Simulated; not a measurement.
# Br- + ClH (HBrCl−): an exchange reaction of three atoms

Aim: map the energy of Br- + ClH (the system Br + ClH), charge −1 over two coordinates, and find its wells, ridges and stiffness.

Program: an electronic-structure code. Level of theory: RKS PBE0-D4/def2-SVPD. These are calculated values, not measurements.

## 1. Reference: Br− by itself

input.yaml reads:

```yaml
crystal:
  periodic: [false, false, false]
  atoms:
    - { symbol: Br, position_ang: [0.0, 0.0, 0.0] }
total_charge: -1
basis:
  gaussian: { orbitals: def2-SVPD }
hamiltonian:
  xc: pbe0
```

Launch:

```console
$ dft run input.yaml --threads 1 --pin off --max-ram 2560MiB --backend cpu --events-out ev --progress --plain --runs-dir out
```

What it wrote:

```text
Warning: RAYON_NUM_THREADS=1 ignored (pool sized by the plan → 1); use --threads N
Engine: dft, aarch64-unknown-linux-gnu
Functional definition: PBE0
  parameter a = 0.25
  parameter kappa = 0.804
  parameter beta = 0.06672455060314922
  exchange = (1 - a)*pbe_x(kappa = kappa, mu = beta*pi^2/3) + a*exact_x
  correlation = pbe_c(beta = beta)
276 factors; integrals over basis functions are off by at most 5.7e-5 eV
mean field evaluation 1: about -70030.5164 eV, gradient 2.9e1 eV
mean field evaluation 2: about -70030.5257 eV, gradient 3.2e1 eV
mean field evaluation 4: about -70032.1093 eV, gradient 1.9e-1 eV
mean field evaluation 8: about -70032.1111 eV, gradient 3.2e-4 eV
mean field -70032.11113746 eV, -2573.6326148317 hartree, gradient 9.8e-6 eV, S^2 0.000000; 0 other end points of the search recorded, 0 dependent functions left out
reference -70032.11115424 eV, -2573.6326154484 hartree; 18, 18 occupied and 23, 23 virtual orbitals, 276 factors
Total energy: -70032.11115424 eV, -2573.6326154484 hartree
```

Run time: 0.39 s. Hardware: 1 thread of Arm Neoverse V1, shared host; peak memory 0.069 GiB.

## 2. The part HCl alone

input.yaml reads:

```yaml
crystal:
  periodic: [false, false, false]
  atoms:
    - { symbol: Cl, position_ang: [0.0, 0.0, 0.0] }
    - { symbol: H, position_ang: [1.33, 0.0, 0.0] }
basis:
  gaussian: { orbitals: def2-SVPD }
hamiltonian:
  xc: pbe0
  dispersion: d4
output:
  forces: true
relax:
  f_tol: 0.003
  max_steps: 120
```

Launch:

```console
$ dft run input.yaml --threads 1 --pin off --max-ram 2560MiB --backend cpu --events-out ev --progress --plain --runs-dir out
```

What it wrote, shortened:

```text
Warning: RAYON_NUM_THREADS=1 ignored (pool sized by the plan → 1); use --threads N
[...]
[... 1 set-up line as earlier in the session ...]
[...]
347 factors; integrals over basis functions are off by at most 2.0e-4 eV
[...]
mean field -12531.17509491 eV, -460.5121908024 hartree, gradient 4.3e-5 eV, S^2 0.000000; 0 other end points of the search recorded, 0 dependent functions left out
[...]
reference -12531.17512251 eV, -460.5121918166 hartree; 9, 9 occupied and 26, 26 virtual orbitals, 347 factors
relax step   1: F+E_penalty+E_count = -12531.17971135 eV  Δ(F+E_penalty+E_count) = +0.000e0 eV  max|allowed force component| = 1.209e0 eV/Å  Δτ_max = 0.0000 Å  (19 SCF iters, accepted)
[...]
relax step   4: F+E_penalty+E_count = -12531.20594819 eV  Δ(F+E_penalty+E_count) = -1.309e-5 eV  max|allowed force component| = 1.441e-2 eV/Å  Δτ_max = 0.0007 Å  (16 SCF iters, accepted)
[...]
relax step   5: F+E_penalty+E_count = -12531.20595140 eV  Δ(F+E_penalty+E_count) = -3.213e-6 eV  max|allowed force component| = 4.496e-7 eV/Å  Δτ_max = 0.0002 Å  (16 SCF iters, accepted)
347 factors; integrals over basis functions are off by at most 1.6e-4 eV
mean field -12531.20136617 eV, -460.5131562532 hartree, gradient 4.0e-6 eV, S^2 0.000000; 1 other end points of the search recorded, 0 dependent functions left out
[...]
reference -12531.20139384 eV, -460.5131572702 hartree; 9, 9 occupied and 26, 26 virtual orbitals, 347 factors
Total energy: -12531.20597908 eV, -460.5133257746 hartree
Atom 0 at     0.020909     0.000000    -0.000000 Å, force     0.000000    -0.000000     0.000000 eV/Å
Atom 1 at     1.309091    -0.000000     0.000000 Å, force    -0.000000     0.000000    -0.000000 eV/Å
Dipole moment:     0.244233     0.000000     0.000000 e Å
```

Wall time 2 s (1 thread of Arm Neoverse V1, shared host); peak memory 0.081 GiB.

Relaxation path:

| step | energy from step 1 (eV) | largest force component (eV/Å) |
| --- | --- | --- |
| 1 | 0.0000 | 1.2087 |
| 2 | -0.0227 | 0.4689 |
| 3 | -0.0262 | 0.0325 |
| 4 | -0.0262 | 0.0144 |
| 5 | -0.0262 | 0.0000 |

The bond:

| bond | before (Å) | after (Å) | change (Å) |
| --- | --- | --- | --- |
| Cl1–H2 | 1.330 | 1.288 | -0.042 |

## 3. Plan of the scan

- distance Br1–Cl2: 17 values from 1.776 to 4.176 Å
- distance Cl2–H3: 17 values from 1.064 to 3.464 Å

Nothing else is relaxed (the angle Br1–Cl2–H3 is fixed at 120 degrees). Energies count from Br with charge -1 far from the relaxed ClH (each part in its own basis).

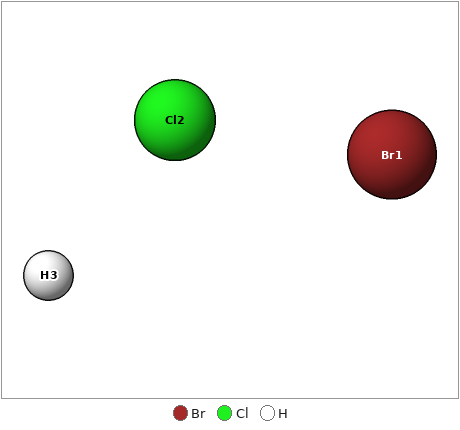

The geometry at distance Br1–Cl2 = 2.595 Å, distance Cl2–H3 = 2.367 Å.

Of the runs on the grid, 3 are shown in the steps below; the others differ only in the two coordinates.

## 4. Grid point distance Br1–Cl2 = 4.176 Å, distance Cl2–H3 = 1.336 Å

input.yaml reads:

```yaml
crystal:
  periodic: [false, false, false]
  atoms:
    - { symbol: Br, position_ang: [-4.176, 0.0, 0.0] }
    - { symbol: Cl, position_ang: [0.0, 0.0, 0.0] }
    - { symbol: H, position_ang: [0.668, 1.15701, 0.0] }
total_charge: -1
basis:
  gaussian: { orbitals: def2-SVPD }
hamiltonian:
  xc: pbe0
  dispersion: d4
output:
  forces: true
```

Launch:

```console
$ dft run input.yaml --threads 1 --pin off --max-ram 2560MiB --backend cpu --events-out ev --progress --plain --runs-dir out
```

What it wrote, shortened:

```text
Warning: RAYON_NUM_THREADS=1 ignored (pool sized by the plan → 1); use --threads N
[...]
[... 1 set-up line as earlier in the session ...]
[...]
719 factors; integrals over basis functions are off by at most 1.1e-3 eV
[...]
mean field -82563.23072481 eV, -3034.1427657691 hartree, gradient 5.9e-5 eV, S^2 0.000000; 0 other end points of the search recorded, 0 dependent functions left out
[...]
reference -82563.23075491 eV, -3034.1427668751 hartree; 27, 27 occupied and 49, 49 virtual orbitals, 719 factors
Total energy: -82563.25337186 eV, -3034.1435980328 hartree
Atom 0 at    -4.176000     0.000000     0.000000 Å, force    -0.007613    -0.005109    -0.000000 eV/Å
Atom 1 at     0.000000     0.000000     0.000000 Å, force     0.698601     1.233879     0.000000 eV/Å
Atom 2 at     0.668000     1.157010     0.000000 Å, force    -0.690989    -1.228770    -0.000000 eV/Å
Dipole moment:     1.420668     0.232435     0.000000 e Å
```

Run time: 2 s. Hardware: 1 thread of Arm Neoverse V1, shared host; peak memory 0.13 GiB.

On the map this point reads 1.5 kcal/mol.

## 5. Point distance Br1–Cl2 = 2.595 Å, distance Cl2–H3 = 2.367 Å

input.yaml reads:

```yaml
crystal:
  periodic: [false, false, false]
  atoms:
    - { symbol: Br, position_ang: [-2.595, 0.0, 0.0] }
    - { symbol: Cl, position_ang: [0.0, 0.0, 0.0] }
    - { symbol: H, position_ang: [1.1835, 2.049882, 0.0] }
total_charge: -1
basis:
  gaussian: { orbitals: def2-SVPD }
hamiltonian:
  xc: pbe0
  dispersion: d4
output:
  forces: true
```

Launch:

```console
$ dft run input.yaml --threads 1 --pin off --max-ram 2560MiB --backend cpu --events-out ev --progress --plain --runs-dir out
```

What it wrote, shortened:

```text
Warning: RAYON_NUM_THREADS=1 ignored (pool sized by the plan → 1); use --threads N
[...]
[... 1 set-up line as earlier in the session ...]
[...]
717 factors; integrals over basis functions are off by at most 4.4e-4 eV
[...]
mean field -82559.69342658 eV, -3034.0127724567 hartree, gradient 2.5e-5 eV, S^2 0.000000; 0 other end points of the search recorded, 0 dependent functions left out
[...]
reference -82559.69345498 eV, -3034.0127735003 hartree; 27, 27 occupied and 49, 49 virtual orbitals, 717 factors
Total energy: -82559.74218000 eV, -3034.0145641118 hartree
Atom 0 at    -2.595000     0.000000     0.000000 Å, force    -0.624706    -0.495134     0.000000 eV/Å
Atom 1 at     0.000000     0.000000     0.000000 Å, force     0.792398     1.871237    -0.000000 eV/Å
Atom 2 at     1.183500     2.049882     0.000000 Å, force    -0.167691    -1.376103     0.000000 eV/Å
Dipole moment:    -0.658929    -0.255772     0.000000 e Å
```

It took 2.1 s on 1 thread of Arm Neoverse V1, shared host; peak memory 0.13 GiB.

That is 82 kcal/mol from the zero.

## 6. The run at distance Br1–Cl2 = 2.447 Å, distance Cl2–H3 = 1.460 Å

input.yaml reads:

```yaml
crystal:
  periodic: [false, false, false]
  atoms:
    - { symbol: Br, position_ang: [-2.447, 0.0, 0.0] }
    - { symbol: Cl, position_ang: [0.0, 0.0, 0.0] }
    - { symbol: H, position_ang: [0.73, 1.264397, 0.0] }
total_charge: -1
basis:
  gaussian: { orbitals: def2-SVPD }
hamiltonian:
  xc: pbe0
  dispersion: d4
output:
  forces: true
```

Launch:

```console
$ dft run input.yaml --threads 1 --pin off --max-ram 2560MiB --backend cpu --events-out ev --progress --plain --runs-dir out
```

What it wrote, shortened:

```text
Warning: RAYON_NUM_THREADS=1 ignored (pool sized by the plan → 1); use --threads N
[...]
[... 1 set-up line as earlier in the session ...]
[...]
719 factors; integrals over basis functions are off by at most 1.0e-3 eV
[...]
mean field -82561.29691615 eV, -3034.0716996116 hartree, gradient 5.5e-5 eV, S^2 0.000000; 0 other end points of the search recorded, 0 dependent functions left out
[...]
reference -82561.29694197 eV, -3034.0717005605 hartree; 27, 27 occupied and 49, 49 virtual orbitals, 719 factors
Total energy: -82561.34162847 eV, -3034.0733427588 hartree
Atom 0 at    -2.447000     0.000000     0.000000 Å, force    -4.787635    -0.524930    -0.000000 eV/Å
Atom 1 at     0.000000     0.000000     0.000000 Å, force     5.184344     2.971647     0.000000 eV/Å
Atom 2 at     0.730000     1.264397     0.000000 Å, force    -0.396709    -2.446716    -0.000000 eV/Å
Dipole moment:     0.444495     0.175620    -0.000000 e Å
```

It took 2.2 s on 1 thread of Arm Neoverse V1, shared host; peak memory 0.13 GiB.

Energy on the map's scale: 46 kcal/mol.

## 7. The map

289 points were computed. Energies in kcal/mol, from Br with charge -1 far from the relaxed ClH (each part in its own basis); the table lists every other line.

| distance Cl2–H3 (Å) ↓, distance Br1–Cl2 (Å) → | 1.776 | 1.937 | 2.172 | 2.447 | 2.751 | 3.079 | 3.427 | 3.794 | 4.176 |
| --- | --- | --- | --- | --- | --- | --- | --- | --- | --- |
| 3.464 | 183 | 137 | 108 | 99 | 101 | 107 | 113 | 117 | 119 |
| 3.082 | 182 | 135 | 106 | 96 | 97 | 102 | 107 | 110 | 112 |
| 2.715 | 181 | 134 | 104 | 92 | 91 | 94 | 98 | 100 | 101 |
| 2.367 | 183 | 134 | 101 | 86 | 81 | 82 | 83 | 85 | 86 |
| 2.039 | 190 | 138 | 99 | 76 | 66 | 63 | 63 | 64 | 64 |
| 1.735 | 204 | 146 | 95 | 62 | 45 | 38 | 37 | 36 | 37 |
| 1.460 | 224 | 155 | 89 | 46 | 23 | 13 | 10 | 9 | 9 |
| 1.225 | 249 | 170 | 93 | 43 | 18 | 7 | 4 | 2 | 2 |
| 1.064 | 289 | 205 | 124 | 72 | 46 | 35 | 31 | 30 | 29 |

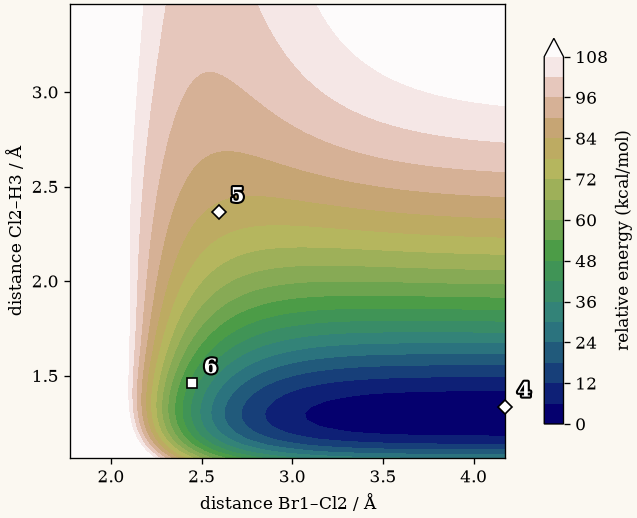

The map; numbers mark the steps of this session that print a point's run. The picture shows filled contours, one colour for all values above the top of the scale. Between grid points the surface is interpolated.

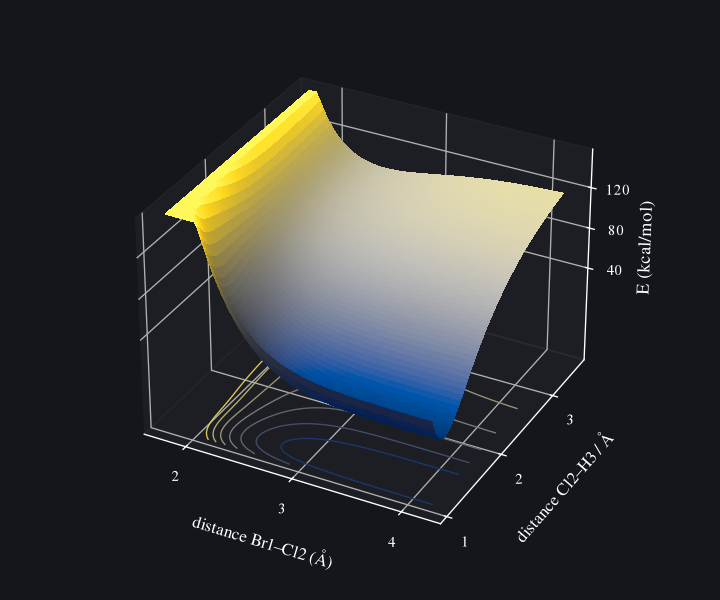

The same map in relief. The picture shows a relief with its contours projected below, the highest walls cut off. Between grid points the surface is interpolated.

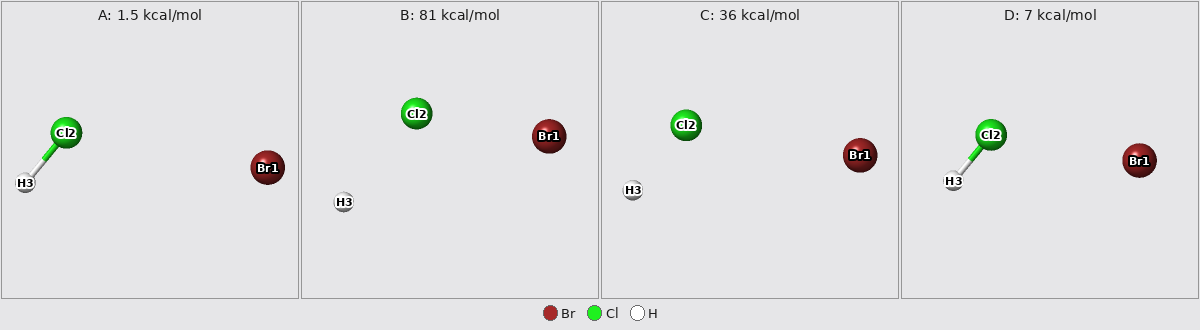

Structures on the grid, at one scale: A at distance Br1–Cl2 = 4.176 Å, distance Cl2–H3 = 1.336 Å; B at distance Br1–Cl2 = 2.751 Å, distance Cl2–H3 = 2.367 Å; C at distance Br1–Cl2 = 3.608 Å, distance Cl2–H3 = 1.735 Å; D at distance Br1–Cl2 = 3.079 Å, distance Cl2–H3 = 1.225 Å.

The largest force on an atom (eV/Å) at each point:

| distance Cl2–H3 (Å) ↓, distance Br1–Cl2 (Å) → | 1.776 | 1.937 | 2.172 | 2.447 | 2.751 | 3.079 | 3.427 | 3.794 | 4.176 |
| --- | --- | --- | --- | --- | --- | --- | --- | --- | --- |
| 3.464 | 17.8 | 8.5 | 2.9 | 0.6 | 0.8 | 0.9 | 0.7 | 0.6 | 0.6 |
| 3.082 | 17.7 | 8.6 | 3.0 | 0.9 | 0.9 | 1.0 | 0.9 | 0.9 | 1.0 |
| 2.715 | 17.9 | 8.8 | 3.3 | 1.4 | 1.3 | 1.4 | 1.5 | 1.5 | 1.6 |
| 2.367 | 18.1 | 9.2 | 3.9 | 2.1 | 2.1 | 2.2 | 2.3 | 2.3 | 2.4 |
| 2.039 | 18.7 | 10.3 | 5.2 | 3.4 | 3.3 | 3.3 | 3.3 | 3.4 | 3.4 |
| 1.735 | 20.0 | 12.3 | 7.2 | 5.2 | 4.6 | 4.4 | 4.4 | 4.5 | 4.5 |
| 1.460 | 22.5 | 15.4 | 9.4 | 6.0 | 4.4 | 3.8 | 3.6 | 3.6 | 3.6 |
| 1.225 | 25.4 | 17.9 | 10.8 | 5.4 | 2.6 | 2.5 | 2.4 | 2.4 | 2.4 |
| 1.064 | 26.9 | 19.0 | 14.5 | 14.1 | 13.9 | 13.8 | 13.8 | 13.8 | 13.8 |

## 8. Results

```
                       quantity                                                                                                                                                   value
                   lowest point                                                                                     distance Br1–Cl2 = 4.176 Å, distance Cl2–H3 = 1.336 Å, 1.5 kcal/mol
         highest computed point                                                                    distance Br1–Cl2 = 1.776 Å, distance Cl2–H3 = 1.064 Å, 287 kcal/mol above the lowest
largest force on an atom (eV/Å)  0.6 at distance Br1–Cl2 = 2.595 Å, distance Cl2–H3 = 3.464 Å to 26.9 at distance Br1–Cl2 = 1.776 Å, distance Cl2–H3 = 1.064 Å; 1.4 at the lowest point
        time for the whole task                                                                                                                         15 min on 1 thread, shared host
```

What this shows: The lowest computed point is at distance Br1–Cl2 = 4.176 Å, distance Cl2–H3 = 1.336 Å, 1.5 kcal/mol from Br with charge -1 far from the relaxed ClH (each part in its own basis). It lies at the edge of the scanned range, so the true minimum may lie outside. The highest computed point, distance Br1–Cl2 = 1.776 Å, distance Cl2–H3 = 1.064 Å, lies 287 kcal/mol above the lowest. The reference is spin-restricted, so regions with a bond pulled apart lie too high.
